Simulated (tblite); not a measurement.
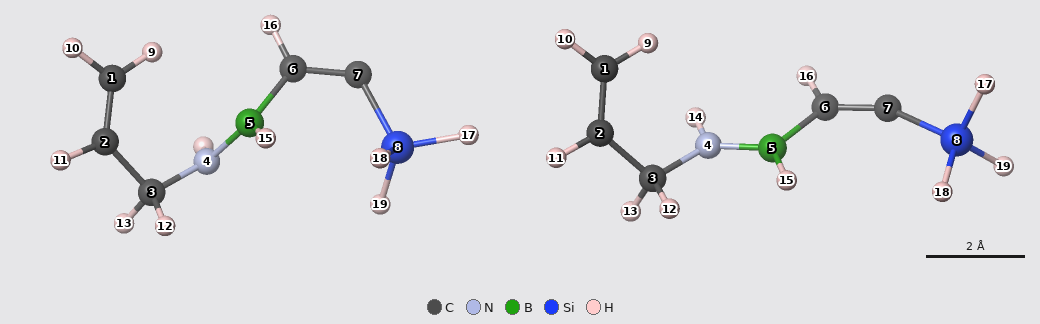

Two geometries of C$_{5}$H$_{11}$BNSi (multiplicity 2), drawn at one scale. One is the start of a relaxation, the other its converged end. A ball-and-stick model, seen face on.

These are results of GFN2-xTB geometry optimisation, gas phase (tblite), not measurements. 

Which one is relaxed?

Answer. The right one is the relaxed one. The energy falls by 23.4 kcal/mol in 205 geometry steps. The atom that moves furthest after the best rigid fit is H19 (2.26 Å). By element the largest moves are H 2.26 Å, C 0.93 Å, Si 0.83 Å, B 0.63 Å, N 0.51 Å. Some distances before and after: N4–B5 1.492 → 1.380 Å, C1–H10 1.116 → 1.076 Å, C6–C7 1.337 → 1.300 Å, C3–H13 1.129 → 1.101 Å. Bond angles that change, for instance: C6–C7–Si8 119.0° → 149.7°, C3–N4–B5 116.4° → 127.6°, C3–N4–H14 118.3° → 111.6°. Groups turn about B5–C6 by about 55°, C7–Si8 by about 55°. The run took 4.9 s on 1 thread of Intel(R) Xeon(R) Processor @ 2.50GHz (shared host).
